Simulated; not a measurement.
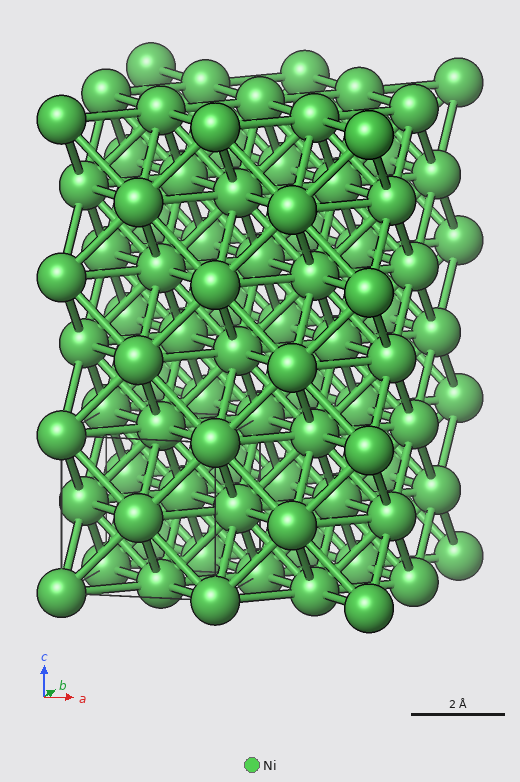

**Figure 1.** The structure as given in the input (ball-and-stick view of the cell 4 times as large as that of the calculation, set on its symmetry axes, repeated 2 × 2 × 3, seen slightly off an axis). Near neighbours in the crystal (not all of them lie inside the picture): Ni has 12 Ni at 2.45 Å.

**Run report: Ni, single-point calculation**

- system: Ni (1 atom in the cell)
- method: DFT, PBEsol, all-electron LAPW, scalar-relativistic, spin-polarised

Figures and captions count atoms from 1; the log counts them from 0 in places.

### The program's output
```
LAPW: plane waves up to 9.544 Å⁻¹, error target 5.0e-4 eV per atom; small_component_spin mean_spin; Ni in spheres of 1.224 Å, 18 of its electrons in bands, Dirac shells [] (how accurate: hamiltonian.pseudopotentials.lapw.basis_error, Limitations)
Engine: dft, aarch64-unknown-linux-gnu
Pseudopotentials: kind: all_electron
Pseudopotential: Ni, LAPW, valence charge 18, lapw/all_electron/scalar/gaussian/Ni, Koelling and Harmon's equation, gaussian nucleus
Functional definition: PBEsol
  exchange = pbesol_x
  correlation = pbesol_c
Crystal: 1 atoms, lattice volume = 10.382 Å³
Basis set: ecut = 347.07154129328745 eV, 169 PW (Γ), exchange–correlation at level 2
Bands: 14, of which v1, the nominal top of the filled ones, is band 9 counted from 1 (8 counted from 0)
Symmetry: 48 space group operations
Space group: Fm-3m (ITA 225), of the structure as read, at distance tolerance 2.2e-5 Å
Magnetic group: BNS 225.116 (UNI 1618), of the structure as read, at distance tolerance 2.2e-5 Å
k-points: 455 of 15625
Non-local potential: Ni, projectors of the file, none
Initial density: superposition of atomic densities (chi_scale 0.1, normalization cell)
Starting moments: Σ|m| = 1 μB on 1 of 1 site
Initial wavefunctions: plane waves of lowest kinetic energy (no species holds an atomic orbital)
Functional: x = pbesol(κ = 0.804, μ = 0.12345679012345678), c = pbesol(β = 0.046)
iter 1 solved again at ethr=9.32e-6 eV; its pass at ethr=1.00e-1 eV (dr2=1.68e-3 eV) is discarded
SCF iter   1: F=—  HF=-41348.117152 eV  |F-HF|=—  |Δ(HF+E_count)|=         —  Δρ=1.83e-2 (↑1.79e-2 ↓1.83e-2)  dr2=1.69e-3  dr2_m=3.07e-2  M=0.646 μB ∫|m|=0.687 μB  β_m=0.30  ethr=9.32e-6  ⟨swp⟩=4.0  Hψ=105729  notcnv=0
Mixer restart at iter 1: flushing history
preconditioner: auto → none  [metal: Δε(μ)=0.005 eV  Ē_g=17.310 eV  σ=0.050 eV  W_gap=0.02  n_scr=0 (ndim 8)  ℏωp=36.4 eV  f_vac=0.000  D(μ)=1.68/eV (n_scr^D=26)]
SCF iter   2: F=—  HF=-41348.123548 eV  |F-HF|=—  |Δ(HF+E_count)|=   6.40e-3  Δρ=1.32e-2 (↑1.29e-2 ↓1.32e-2)  dr2=7.81e-4  dr2_m=1.60e-2  M=0.638 μB ∫|m|=0.687 μB  β_m=0.65  ethr=9.32e-6  ⟨swp⟩=2.0  Hψ=33986  notcnv=0
iter 3 solved again at ethr=1.92e-7 eV; its pass at ethr=4.34e-6 eV (dr2=3.45e-5 eV) is discarded
SCF iter   3: F=—  HF=-41348.131079 eV  |F-HF|=—  |Δ(HF+E_count)|=   7.53e-3  Δρ=7.49e-4 (↑1.43e-4 ↓7.49e-4)  dr2=3.45e-5  dr2_m=1.14e-5  M=0.624 μB ∫|m|=0.699 μB  β_m=0.58  ethr=1.92e-7  ⟨swp⟩=2.0  Hψ=62985  notcnv=0
SCF iter   4: F=—  HF=-41348.131147 eV  |F-HF|=—  |Δ(HF+E_count)|=         —  Δρ=3.27e-4 (↑3.27e-4 ↓2.54e-4)  dr2=1.68e-6  dr2_m=7.22e-6  M=0.623 μB ∫|m|=0.698 μB  β_m=0.49  ethr=1.92e-7  ⟨swp⟩=2.6  Hψ=35046  notcnv=0
the basis was enlarged: its passes take 1011.1 KiB over the memory plan, 4 of 4 planned eigensolver slots
SCF iter   5: F=—  HF=-41348.131052 eV  |F-HF|=—  |Δ(HF+E_count)|=   9.53e-5  Δρ=2.31e-4 (↑2.01e-4 ↓2.31e-4)  dr2=1.99e-7  dr2_m=4.33e-6  M=0.624 μB ∫|m|=0.700 μB  β_m=0.75  ethr=9.33e-9  ⟨swp⟩=3.0  Hψ=38056  notcnv=0
SCF iter   6: F=—  HF=-41348.131105 eV  |F-HF|=—  |Δ(HF+E_count)|=   5.33e-5  Δρ=2.44e-5 (↑2.17e-5 ↓2.44e-5)  dr2=2.01e-9  dr2_m=4.79e-8  M=0.624 μB ∫|m|=0.703 μB  β_m=0.75  ethr=1.11e-9  ⟨swp⟩=3.5  Hψ=39393  notcnv=0
SCF iter   7: F=—  HF=-41348.131105 eV  |F-HF|=—  |Δ(HF+E_count)|=   3.66e-8  Δρ=3.08e-6 (↑1.85e-6 ↓3.08e-6)  dr2=6.10e-10  dr2_m=3.82e-10  M=0.624 μB ∫|m|=0.703 μB  β_m=0.87  ethr=1.12e-11  ⟨swp⟩=3.8  Hψ=41528  notcnv=0
SCF iter   8: F=-41348.131105 eV  HF=-41348.131105 eV  |F-HF|=1.63e-9  |Δ(HF+E_count)|=   8.51e-8  Δρ=8.42e-7 (↑4.14e-7 ↓8.42e-7)  dr2=1.07e-11  dr2_m=3.50e-11  M=0.624 μB ∫|m|=0.703 μB  ethr=3.39e-12  ⟨swp⟩=3.0  Hψ=37495  notcnv=0
SCF 1 converged in 8 iterations: F = -41348.131105 eV  dr2 = 1.07e-11
SCF converged after 8 iterations
Magnetization: 0.6240 μB (9.3120 up, 8.6880 down)
Absolute magnetization: 0.7034 μB (∫|ρ↑−ρ↓|)
Spin contamination: 0.0056 ħ² per cell (⟨S²⟩ above its minimum at these occupations)
Per-site moments (μB) at R_I (Å): [(0.6459739259503827, 1.2243318116633508)]
Free energy (F): -41348.131105 eV
Harris-Foulkes:  -41348.131105 eV  (|F-HF|=1.63e-9)
Internal energy: -41348.117722 eV  (E = F + TS)
E sigma→0 (E₀):  -41348.124414 eV
Entropy (-TS):   -0.013383 eV (-13.383 meV/atom)
Fermi energy:    19.220002 eV
--- Per-component energies (eV) ---
  E_band       = -266.035195
  E_kinetic    = 42005.716240
  E_xc         = -1695.554894
  E_electrostatic = -81658.279067  (all electrons and nuclei)
  E_smearing   = -0.013383  (= −TS)
  E_closure    = 0.000000  (closes the sum)
  E_atoms      = -41340.345444  (free atoms, spherical and without spin; not in F)
  Σ components = -41348.131105   (vs F -41348.131105, Δ=0.00e0)
  Basis errors (estimates in eV, not in F): energy 1.1e-4 per atom: plane waves 8.6e-5 (6.3e-5 summed), levels above the bands 1.9e-211, relativity 7.9e-9, radial functions 2.2e-5, core shells 4.1e-10; eigenvalues (radial functions only) 2.4e-6; not estimated: angular momenta, meshes, grids; target (lapw.basis_error) 5.0e-4; muffin-tin radii Ni 1.224 Å
--- Forces (eV/Å), atoms counted from 1 ---
  atom   1  Ni     0.00000000     0.00000000    -0.00000000
  max |Σ_I F_I| component: 3.70e-32 eV/Å
--- Stress (GPa, compression-positive) ---
        0.013446      -0.000000       0.000000
       -0.000000       0.013446      -0.000000
        0.000000      -0.000000       0.013446
  P = ⅓ Tr σ = 0.0134 GPa (0.134 kbar)
--- Band table (eV; the first three rows and the last of 910) ---
  k-point 0 ↑: bands = ["-84.2226", "-44.5994", "-44.5994", "-44.5994", "9.7206", "16.6431", "16.6431", "16.6431", "17.9095", "17.9095", "43.0282", "47.3054", "47.3054", "47.3054"]
  k-point 1 ↑: bands = ["-84.2219", "-44.6036", "-44.6000", "-44.6000", "9.7857", "16.6249", "16.6586", "16.6586", "17.9025", "17.9025", "42.8692", "46.2727", "47.1329", "47.1329"]
  k-point 2 ↑: bands = ["-84.2200", "-44.6158", "-44.6018", "-44.6018", "9.9794", "16.5729", "16.7021", "16.7021", "17.8846", "17.8846", "42.1399", "44.9299", "46.7450", "46.7450"]
  k-point 454 ↓: bands = ["-83.3439", "-43.9810", "-43.9701", "-43.8984", "15.5583", "16.4227", "16.6060", "18.4187", "19.6142", "26.7479", "27.6466", "29.8034", "30.9595", "49.5056"]
```

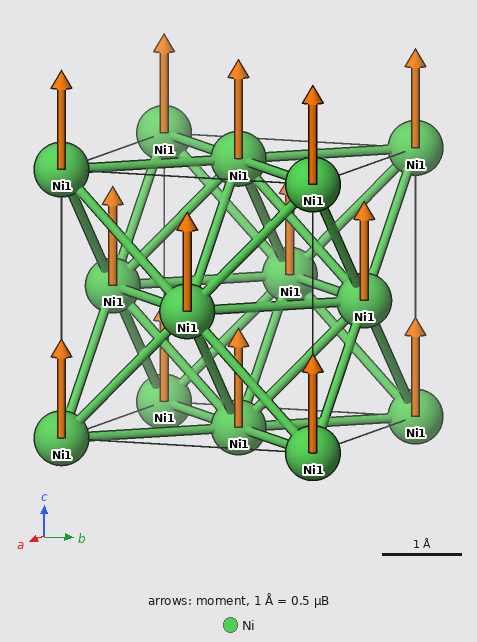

**Figure 2.** Magnetic moments of the sites as orange arrows (ball-and-stick view of the cell 4 times as large as that of the calculation, set on its symmetry axes, seen slightly off an axis; atoms are numbered from 1 in the order of the input); small moments hardly show. The run is collinear, so the axis drawn is arbitrary. Site moments: Ni1 (0.65 μB). They are counted near the atoms and needn't add up to the moment of the cell.

This output came from the following input.

### Input file
```yaml
crystal:
  lattice:
    - [0.0, 1.7314666787, 1.7314666787]
    - [1.7314666787, 0.0, 1.7314666787]
    - [1.7314666787, 1.7314666787, 0.0]
  atoms:
    - { symbol: Ni, position: [0.0, 0.0, 0.0], spin: 1.0 }
magnetization:
  spin_polarized: true
kpoints:
  mp_grid: { grid: [25, 25, 25] }
scf:
  occupations: { method: fermi_dirac, width: 0.05 }
hamiltonian:
  xc: pbesol
  pseudopotentials: { kind: all_electron, lapw: { basis_error: 0.0005 } }
output:
  forces: true
  stress: true
  eigenvalues: true
```

Command:
```bash
dft run input.yaml --threads 4 --pin off --max-ram 10240MiB --backend cpu --events-out ev --progress --plain --runs-dir out
```

### Summary

```json
{"quantity": "outcome", "value": "converged"}
{"quantity": "space group (tolerance 0.01 Å)", "value": "Fm-3m (225)"}
{"quantity": "electrons in bands (core shells apart)", "value": "18"}
{"quantity": "free energy", "value": "−41348.1311 eV"}
{"quantity": "Fermi energy", "value": "19.220 eV"}
{"quantity": "net moment of the cell", "value": "0.62 μB"}
{"quantity": "integrated absolute moment", "value": "0.70 μB"}
{"quantity": "pressure", "value": "0.01 GPa"}
{"quantity": "largest force (length of the vector)", "value": "under 0.001 eV/Å"}
{"quantity": "hardware", "value": "4 threads of Arm Neoverse V2, 24 GiB of memory available, shared host"}
{"quantity": "wall time", "value": "19 s (CPU time 71 s)"}
{"quantity": "peak memory", "value": "0.81 GiB"}
```
